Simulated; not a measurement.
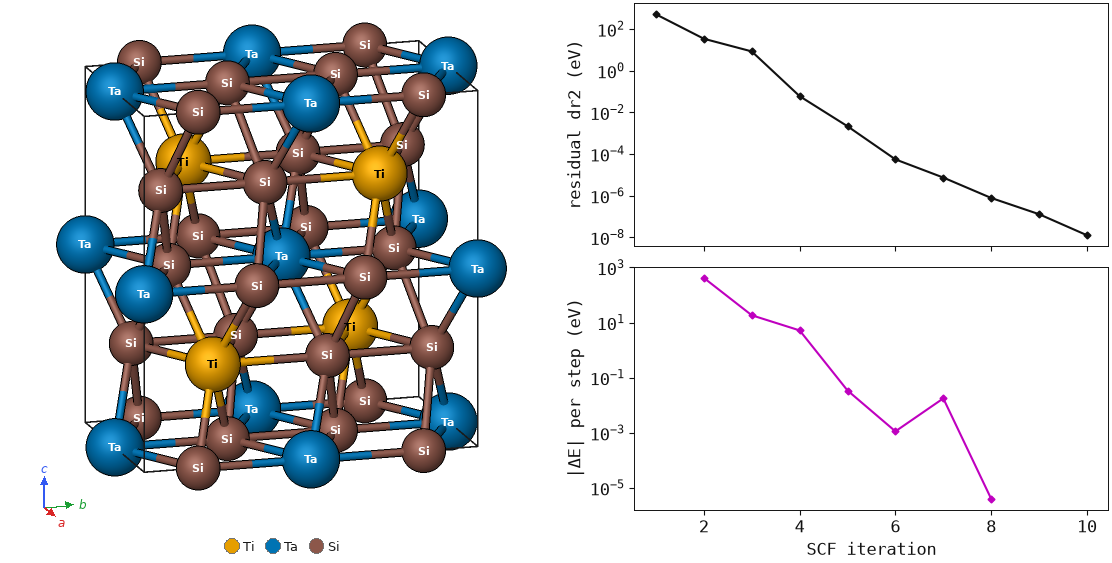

Beside the plot: the structure in its conventional cell.

The plot shows the SCF iterations of a calculation: density residual dr2, step-to-step change of the Harris–Foulkes energy. Energy differences below 3 × 10⁻⁶ eV aren't drawn. The starting density is a sum of atomic densities corrected by a trained network.

TaTiSi₄ (6 atoms in the cell), run with an electronic-structure code.

```
crystal:
  lattice:
    - [0.0, 3.9524955605, 4.1751673924]
    - [2.3071378281, 0.0, 4.1751673924]
    - [2.3071378281, 3.9524955605, 0.0]
  atoms:
    - { symbol: Ti, position: [0.75, 0.75, 0.75] }
    - { symbol: Ta, position: [0.5, 0.5, 0.5] }
    - { symbol: Si, position: [0.0935731828, 0.4064268172, 0.0935731828] }
    - { symbol: Si, position: [0.4064268172, 0.0935731828, 0.4064268172] }
    - { symbol: Si, position: [0.1620436378, 0.8379563622, 0.1620436378] }
    - { symbol: Si, position: [0.8379563622, 0.1620436378, 0.8379563622] }
basis:
  ecutwfc: 30
kpoints:
  mp_grid: { grid: [10, 10, 10] }
hamiltonian:
  xc: pbe
scf:
  occupations: { method: gaussian, width: 0.1 }
  max_iter: 75
output:
  forces: true
  eigenvalues: true
  stress: true
```

Run as:
```bash
dft run input.yaml --threads 4 --pin off --max-ram 8192MiB --backend cpu --events-out ev --progress --plain --runs-dir out
```

How did this run end?

Answer. The run converged; it took 10 iterations. The residual falls at every step.

What is the residual at the start and at the end?

Answer. It starts near 500 and ends near 10⁻⁸ eV.

Is anything amiss with this input?

Answer. The input holds a fault (a cutoff far too low). The SCF closed all the same, which doesn't make the results meaningful for the real system.

The run behind this (6 atoms in its input) took 0.92 s on 4 threads of Arm Neoverse V1, with a peak memory of 0.31 GiB. The host was shared, so the time is rough. The program was a development build.
